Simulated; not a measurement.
Run report: Si₂H₆ClO, geometry relaxation

Si₂H₆ClO, multiplicity 2, computed with UKS PBE-D4/cc-pVDZ.

The input holds or restrains some coordinates. It belongs to a series of runs on one base structure; here: pulled along the bonds that form and break, towards end B.

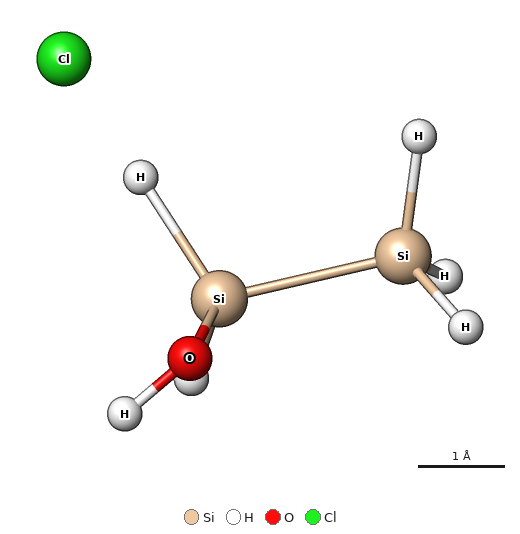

*The input geometry (ball-and-stick view, seen at a tilt).*

Input
```yaml
crystal:
  periodic: [false, false, false]
  atoms:
    - { symbol: Si, position_ang: [0.0, 0.0, 0.0] }
    - { symbol: H, position_ang: [0.0, 0.0, 1.71] }
    - { symbol: O, position_ang: [1.5842, 0.0, -0.5594] }
    - { symbol: H, position_ang: [1.9006, -0.9521, -0.6761] }
    - { symbol: Si, position_ang: [-1.0456, 1.8115, -0.7393] }
    - { symbol: H, position_ang: [-2.4302, 1.478, -1.0607] }
    - { symbol: H, position_ang: [-1.0215, 2.8436, 0.2931] }
    - { symbol: H, position_ang: [-0.3743, 2.3069, -1.9374] }
    - { symbol: H, position_ang: [-0.6877, -1.1914, -0.4862] }
    - { symbol: Cl, position_ang: [0.0, 0.0, 3.38] }
magnetization:
  spin_polarized: true
  initial_magnetization: 1
basis:
  gaussian: { orbitals: cc-pVDZ }
hamiltonian:
  xc: pbe
  dispersion: d4
relax:
  f_tol: 0.15
  max_steps: 25
  restrain:
    - { distance: [1, 9], at: 1.37, k: 30.0 }
    - { distance: [0, 1], at: 2.66, k: 30.0 }
output:
  orbitals: {}
```

Launched with:
```bash
dft run input.yaml --threads 4 --pin off --max-ram 5120MiB --backend cpu --events-out ev --progress --plain --runs-dir out
```

The program's output
```
The last accepted step is kept in [file] (removed where the run ends without a failure and the disk answers)
Engine: dft, x86_64-unknown-linux-gnu
Functional definition: PBE
  parameter kappa = 0.804
  parameter beta = 0.06672455060314922
  exchange = pbe_x(kappa = kappa, mu = beta*pi^2/3)
  correlation = pbe_c(beta = beta)
1223 factors; their error is unknown
mean field evaluation 1: about -30401.2325 eV, gradient 3.6e1 eV
mean field evaluation 2: about -30362.5390 eV, gradient 9.5e1 eV
mean field evaluation 4: about -30405.8789 eV, gradient 6.8e0 eV
mean field evaluation 8: about -30406.1562 eV, gradient 1.0e-1 eV
mean field evaluation 16: about -30406.1563 eV, gradient 5.8e-5 eV
mean field -30406.15627114 eV, -1117.4056329314 hartree, gradient 5.8e-5 eV, S^2 0.751831; 2 other end points of the search recorded, 0 dependent functions left out
the calculation of the forces begins
reference -30406.15631051 eV, -1117.4056343782 hartree; 30, 29 occupied and 68, 69 virtual orbitals, 1223 factors
relax step   1: F+E_penalty+E_count = -30406.36399359 eV  Δ(F+E_penalty+E_count) = +0.000e0 eV  max|allowed force component| = 1.394e0 eV/Å  E_restraint = 14.88750000 eV  max|allowed force component, restraints' pulls added| = 3.817e1 eV/Å  Δτ_max = 0.0000 Å  (55 SCF iters, accepted)
  distance H 1 - Cl 9 = 1.6700 Å
  distance Si 0 - H 1 = 1.7100 Å
these checks for a lower state are left out or cut short: starts, cluster_reference, orbital_swaps, neighbouring_geometries, increment
1223 factors; their error is unknown
mean field evaluation 32: about -30406.1850 eV, gradient 1.7e-5 eV
mean field -30406.18500853 eV, -1117.4066890111 hartree, gradient 1.7e-5 eV, S^2 0.751946; 0 other end points of the search recorded, 0 dependent functions left out
the calculation of the forces begins
reference -30406.18504804 eV, -1117.4066904629 hartree; 30, 29 occupied and 68, 69 virtual orbitals, 1223 factors
relax step   2: F+E_penalty+E_count = -30406.40594290 eV  Δ(F+E_penalty+E_count) = -4.195e-2 eV  max|allowed force component| = 1.830e0 eV/Å  E_restraint = 5.59616347 eV  max|allowed force component, restraints' pulls added| = 2.142e1 eV/Å  Δτ_max = 0.1949 Å  (35 SCF iters, accepted)
  distance H 1 - Cl 9 = 1.4599 Å
  distance Si 0 - H 1 = 2.0559 Å
these checks for a lower state are left out or cut short: starts, cluster_reference, orbital_swaps, neighbouring_geometries, increment
1223 factors; their error is unknown
mean field -30406.08178591 eV, -1117.4028956496 hartree, gradient 4.5e-5 eV, S^2 0.752639; 0 other end points of the search recorded, 0 dependent functions left out
the calculation of the forces begins
reference -30406.08182619 eV, -1117.4028971298 hartree; 30, 29 occupied and 68, 69 virtual orbitals, 1223 factors
relax step   3: F+E_penalty+E_count = -30406.29572087 eV  Δ(F+E_penalty+E_count) = +1.102e-1 eV  max|allowed force component| = 1.762e0 eV/Å  E_restraint = 0.91074066 eV  max|allowed force component, restraints' pulls added| = 5.368e0 eV/Å  Δτ_max = 0.1947 Å  (32 SCF iters, accepted)
  distance H 1 - Cl 9 = 1.3050 Å
  distance Si 0 - H 1 = 2.4223 Å
these checks for a lower state are left out or cut short: starts, cluster_reference, orbital_swaps, neighbouring_geometries, increment
1223 factors; their error is unknown
mean field -30406.32305329 eV, -1117.4117620622 hartree, gradient 1.9e-5 eV, S^2 0.752586; 0 other end points of the search recorded, 0 dependent functions left out
the calculation of the forces begins
reference -30406.32309439 eV, -1117.4117635730 hartree; 30, 29 occupied and 68, 69 virtual orbitals, 1223 factors
relax step   4: F+E_penalty+E_count = -30406.52501267 eV  Δ(F+E_penalty+E_count) = -2.293e-1 eV  max|allowed force component| = 1.385e0 eV/Å  E_restraint = 0.02637986 eV  max|allowed force component, restraints' pulls added| = 5.965e-1 eV/Å  Δτ_max = 0.1945 Å  (30 SCF iters, accepted)
  distance H 1 - Cl 9 = 1.3483 Å
  distance Si 0 - H 1 = 2.6241 Å
these checks for a lower state are left out or cut short: starts, cluster_reference, orbital_swaps, neighbouring_geometries, increment
1223 factors; their error is unknown
mean field -30406.47812956 eV, -1117.4174610103 hartree, gradient 5.5e-5 eV, S^2 0.751898; 0 other end points of the search recorded, 0 dependent functions left out
the calculation of the forces begins
reference -30406.47817121 eV, -1117.4174625408 hartree; 30, 29 occupied and 68, 69 virtual orbitals, 1223 factors
relax step   5: F+E_penalty+E_count = -30406.67423454 eV  Δ(F+E_penalty+E_count) = -1.492e-1 eV  max|allowed force component| = 7.550e-1 eV/Å  E_restraint = 0.00366010 eV  max|allowed force component, restraints' pulls added| = 5.981e-1 eV/Å  Δτ_max = 0.1946 Å  (32 SCF iters, accepted)
  distance H 1 - Cl 9 = 1.3564 Å
  distance Si 0 - H 1 = 2.6522 Å
these checks for a lower state are left out or cut short: starts, cluster_reference, orbital_swaps, neighbouring_geometries, increment
1223 factors; their error is unknown
mean field -30406.50160725 eV, -1117.4183237994 hartree, gradient 1.4e-5 eV, S^2 0.751930; 0 other end points of the search recorded, 0 dependent functions left out
the calculation of the forces begins
reference -30406.50164884 eV, -1117.4183253277 hartree; 30, 29 occupied and 68, 69 virtual orbitals, 1223 factors
relax step   6: F+E_penalty+E_count = -30406.69689166 eV  Δ(F+E_penalty+E_count) = -2.266e-2 eV  max|allowed force component| = 5.522e-1 eV/Å  E_restraint = 0.00751467 eV  max|allowed force component, restraints' pulls added| = 3.284e-1 eV/Å  Δτ_max = 0.2000 Å  (31 SCF iters, accepted)
  distance H 1 - Cl 9 = 1.3486 Å
  distance Si 0 - H 1 = 2.6536 Å
these checks for a lower state are left out or cut short: starts, cluster_reference, orbital_swaps, neighbouring_geometries, increment
1223 factors; their error is unknown
mean field evaluation 64: about -30406.5312 eV, gradient 1.5e-5 eV
mean field -30406.53118733 eV, -1117.4194108474 hartree, gradient 1.5e-5 eV, S^2 0.751912; 0 other end points of the search recorded, 0 dependent functions left out
the calculation of the forces begins
reference -30406.53122891 eV, -1117.4194123754 hartree; 30, 29 occupied and 68, 69 virtual orbitals, 1223 factors
relax step   7: F+E_penalty+E_count = -30406.72741661 eV  Δ(F+E_penalty+E_count) = -3.052e-2 eV  max|allowed force component| = 6.183e-1 eV/Å  E_restraint = 0.00627316 eV  max|allowed force component, restraints' pulls added| = 7.050e-2 eV/Å  Δτ_max = 0.1578 Å  (29 SCF iters, accepted)
  distance H 1 - Cl 9 = 1.3510 Å
  distance Si 0 - H 1 = 2.6525 Å
```

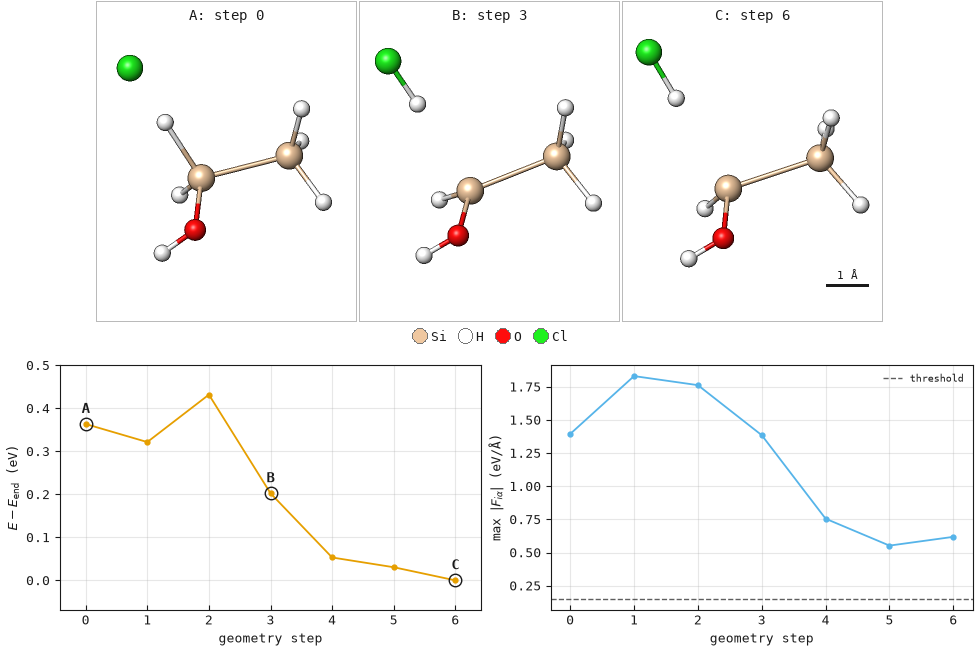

*Frames of the restrained relaxation (ball-and-stick view, seen at a tilt) above the curves, on which the letters mark them (the first geometry is step 0 here and step 1 in the log).*

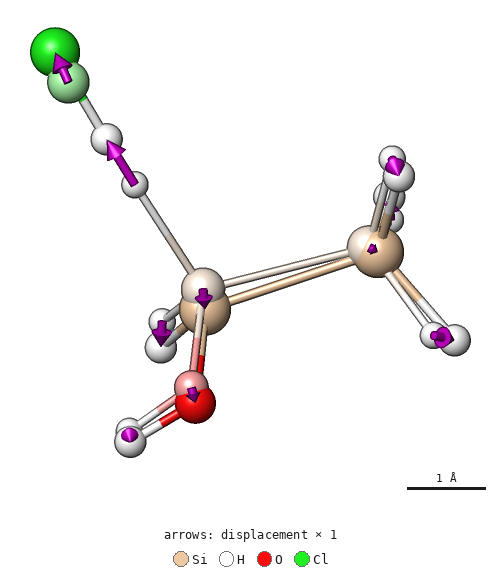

*Start (faint) and end (solid) with the displacements as pink arrows, at true length (ball-and-stick view, seen at a tilt). The two geometries are laid on each other by the best rigid fit.*

The largest move after the best rigid fit is that of H2, 0.70 Å. Largest moves by element: H 0.70 Å, Cl 0.43 Å, Si 0.28 Å, O 0.21 Å. Distances before and after: Si1–H2 1.710 → 2.652 Å, H2–Cl10 1.670 → 1.351 Å, Si1–Si5 2.218 → 2.355 Å, Si1–H9 1.459 → 1.522 Å. Among the angles that change: Si5–Si1–H9 109.5° → 114.6°, Si1–O3–H4 109.5° → 113.7°, Si1–Si5–H6 109.5° → 106.2°. The energy falls by 0.363 eV in 6 geometry steps. The largest force component goes from 1.4 to 0.62 eV/Å. (Atoms are counted from 1 in the order of the input.)

```
1223 factors; their error is unknown
mean field -30406.53118733 eV, -1117.4194108474 hartree, gradient 1.5e-5 eV, S^2 0.751912; 1 other end points of the search recorded, 0 dependent functions left out
the calculation of the forces begins
reference -30406.53122891 eV, -1117.4194123754 hartree; 30, 29 occupied and 68, 69 virtual orbitals, 1223 factors
Total energy: -30406.72745819 eV, -1117.4266236683 hartree
Atom 0 at     0.038880    -0.114835    -0.249294 Å, force    -0.069590    -0.025985     0.238874 eV/Å
Atom 1 at    -0.110069    -0.049627     2.398216 Å, force    -0.051348    -0.014784     0.408534 eV/Å
Atom 2 at     1.667726    -0.032946    -0.753407 Å, force     0.067354     0.070504    -0.017120 eV/Å
Atom 3 at     2.131563    -0.892058    -0.724511 Å, force     0.010236    -0.036656    -0.005832 eV/Å
Atom 4 at    -1.044459     1.889032    -0.846199 Å, force    -0.028715     0.016685     0.019393 eV/Å
Atom 5 at    -2.526101     1.601342    -0.788720 Å, force     0.014865     0.007439     0.008538 eV/Å
Atom 6 at    -0.714049     2.968382     0.154012 Å, force     0.014687    -0.011699    -0.029232 eV/Å
Atom 7 at    -0.670999     2.355095    -2.234373 Å, force     0.000085    -0.015956     0.006029 eV/Å
Atom 8 at    -0.628945    -1.376345    -0.776591 Å, force    -0.006734     0.003272    -0.010908 eV/Å
Atom 9 at    -0.218046    -0.051541     3.744868 Å, force     0.049159     0.007181    -0.618276 eV/Å
Dipole moment:     0.097175    -0.196882    -0.556076 e Å
```

Trajectory as extended XYZ (Å, eV, eV/Å), 7 frames, from step=1 to step=7
```
10
Properties=species:S:1:pos:R:3:forces:R:3 step=1 energy=-30406.36399
Si    0.0000    0.0000    0.0000    0.4152  -0.6124   0.8647
H     0.0000    0.0000    1.7100   -0.0441  -0.0022   0.6725
O     1.5842    0.0000   -0.5594    1.1132  -1.3939  -0.3442
H     1.9006   -0.9521   -0.6761   -0.2225   1.3141   0.1570
Si   -1.0456    1.8115   -0.7393   -0.3512   1.0132  -0.0454
H    -2.4302    1.4780   -1.0607   -0.8595  -0.2675  -0.1615
H    -1.0215    2.8436    0.2931   -0.0271   0.6927   0.5711
H    -0.3743    2.3069   -1.9374    0.4306   0.2697  -0.7688
H    -0.6877   -1.1914   -0.4862   -0.4504  -0.9981  -0.1301
Cl    0.0000    0.0000    3.3800   -0.0040  -0.0156  -0.8153
10
Properties=species:S:1:pos:R:3:forces:R:3 step=2 energy=-30406.40594
Si   -0.0045   -0.0016   -0.1510    0.2730  -0.3811   1.8305
H    -0.0010    0.0001    1.9049   -0.0675   0.0174   0.5993
O     1.6071   -0.0074   -0.5698    1.1991  -0.8310  -0.5262
H     1.9035   -0.9481   -0.6761    0.1052   0.6460   0.0589
Si   -1.0529    1.8278   -0.7451   -0.4853   1.0992  -0.3007
H    -2.4392    1.4756   -1.0623   -0.7754  -0.1901  -0.1462
H    -1.0219    2.8514    0.2993    0.0190   0.5886   0.5486
H    -0.3700    2.3103   -1.9458    0.3245   0.4141  -0.7583
H    -0.6957   -1.2115   -0.4948   -0.5993  -1.3544  -0.4368
Cl    0.0001   -0.0002    3.3648    0.0067  -0.0087  -0.8691
10
Properties=species:S:1:pos:R:3:forces:R:3 step=3 energy=-30406.29572
Si   -0.0058   -0.0087   -0.3228   -0.2037  -0.2943   1.7621
H    -0.0014    0.0019    2.0995   -0.0658   0.0223  -1.1184
O     1.6369   -0.0176   -0.5870    1.0428  -0.2153  -0.4933
H     1.9170   -0.9477   -0.6769    0.4016  -0.0627  -0.0271
Si   -1.0669    1.8570   -0.7599   -0.3551   0.8081  -0.4069
H    -2.4578    1.4736   -1.0663   -0.5965  -0.0745  -0.1129
H    -1.0204    2.8643    0.3124    0.0383   0.4359   0.4303
H    -0.3653    2.3268   -1.9660    0.1450   0.5671  -0.6346
H    -0.7111   -1.2527   -0.5135   -0.4193  -1.1791  -0.4202
Cl    0.0003   -0.0002    3.4045    0.0128  -0.0075   1.0210
10
Properties=species:S:1:pos:R:3:forces:R:3 step=4 energy=-30406.52501
Si   -0.0047   -0.0615   -0.3720   -0.3084  -0.0706   1.3847
H    -0.0239    0.0143    2.2509   -0.0284  -0.0127   0.1689
O     1.6549   -0.0442   -0.6687    0.4509  -0.2949  -0.3667
H     1.9767   -0.9684   -0.6884    0.2630   0.0702  -0.0137
Si   -1.0694    1.8904   -0.8107   -0.1208   0.3394  -0.3374
H    -2.4926    1.4976   -1.0859   -0.1399   0.0678  -0.0358
H    -1.0128    2.8835    0.3145    0.0434   0.0203   0.0581
H    -0.3974    2.4465   -2.0348   -0.0974   0.2484  -0.1341
H    -0.7091   -1.3547   -0.5798   -0.0552  -0.3771  -0.3345
Cl    0.0038   -0.0070    3.5988   -0.0072   0.0093  -0.3896
10
Properties=species:S:1:pos:R:3:forces:R:3 step=5 energy=-30406.67423
Si    0.0273   -0.0954   -0.2211    0.4565  -0.0681  -0.0555
H    -0.1093    0.0362    2.4244    0.1024  -0.0670   0.5510
O     1.6421   -0.0604   -0.8573   -0.3420  -0.5981   0.3590
H     2.0295   -0.9652   -0.7507   -0.0163   0.4632  -0.1298
Si   -1.0466    1.8734   -0.8737   -0.1352   0.3318  -0.0160
H    -2.4979    1.5368   -1.1258    0.0078   0.0065   0.0089
H    -0.9730    2.8381    0.2849   -0.0221   0.0302  -0.0371
H    -0.4543    2.5478   -2.0966   -0.0065  -0.1489   0.0758
H    -0.6830   -1.3773   -0.6352    0.0301   0.0003  -0.0014
Cl   -0.0092   -0.0375    3.7751   -0.0746   0.0502  -0.7550
10
Properties=species:S:1:pos:R:3:forces:R:3 step=6 energy=-30406.69689
Si    0.0215   -0.1303   -0.2475    0.0218  -0.0939   0.2665
H    -0.0885    0.0302    2.3989   -0.0171  -0.0763   0.3457
O     1.6452   -0.1024   -0.7653    0.2080   0.2091  -0.0974
H     2.1771   -0.9250   -0.7593   -0.3284   0.0591   0.0768
Si   -1.0687    1.8979   -0.8431    0.1127  -0.1234   0.0117
H    -2.5463    1.6074   -0.9451    0.0076  -0.0362   0.0275
H    -0.8487    2.9371    0.2264    0.0259  -0.0228   0.0017
H    -0.5683    2.4329   -2.1603    0.0124   0.0100  -0.0549
H    -0.6630   -1.4013   -0.7251   -0.0583   0.0247  -0.0254
Cl   -0.1348   -0.0499    3.7443    0.0154   0.0498  -0.5522
10
Properties=species:S:1:pos:R:3:forces:R:3 step=7 energy=-30406.72742
Si    0.0389   -0.1148   -0.2493   -0.0696  -0.0260   0.2389
H    -0.1101   -0.0496    2.3982   -0.0513  -0.0148   0.4085
O     1.6677   -0.0329   -0.7534    0.0674   0.0705  -0.0171
H     2.1316   -0.8921   -0.7245    0.0102  -0.0367  -0.0058
Si   -1.0445    1.8890   -0.8462   -0.0287   0.0167   0.0194
H    -2.5261    1.6013   -0.7887    0.0149   0.0074   0.0085
H    -0.7140    2.9684    0.1540    0.0147  -0.0117  -0.0292
H    -0.6710    2.3551   -2.2344    0.0001  -0.0160   0.0060
H    -0.6289   -1.3763   -0.7766   -0.0067   0.0033  -0.0109
Cl   -0.2180   -0.0515    3.7449    0.0492   0.0072  -0.6183
```

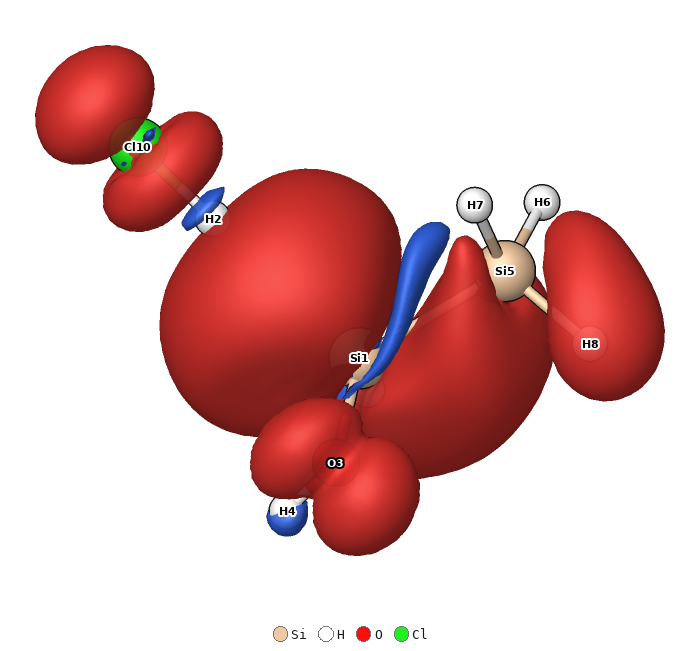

*Isosurfaces of the spin density at +0.003 (red) and −0.003 e/Å³ (blue), seen face on.*

The unpaired spin (1 electron) lies mostly on Si1 (about 0.6), O3 (about 0.1) and Si5 (about 0.1), in electrons by Hirshfeld's partition.

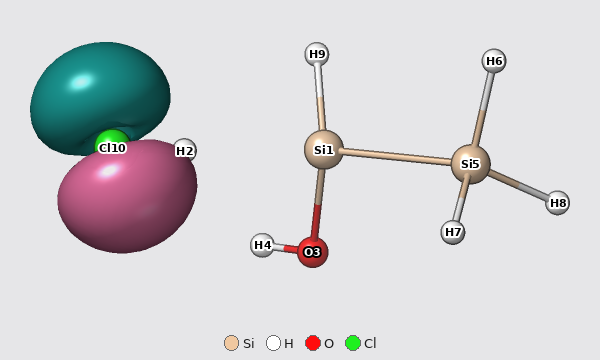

*The HOMO (β) at ±0.2 Å⁻³ᐟ² (teal and pink are the two phases), seen from the side.*

Its energy is −7.20 eV.

Key numbers

- outcome: converged under the restraints of the input
- total energy: −30406.7275 eV
- mean-field energy: −30406.5312 eV
- ⟨S²⟩: 0.752
- largest force (length of the vector) at the end, held atoms and coordinates included: 0.620 eV/Å
- hardware: 4 threads of Intel Xeon @ 2.50GHz (Skylake/Cascade Lake), 32 GiB of memory available, shared host
- wall time: 14 s (CPU time 50 s)
- peak memory: 0.2 GiB
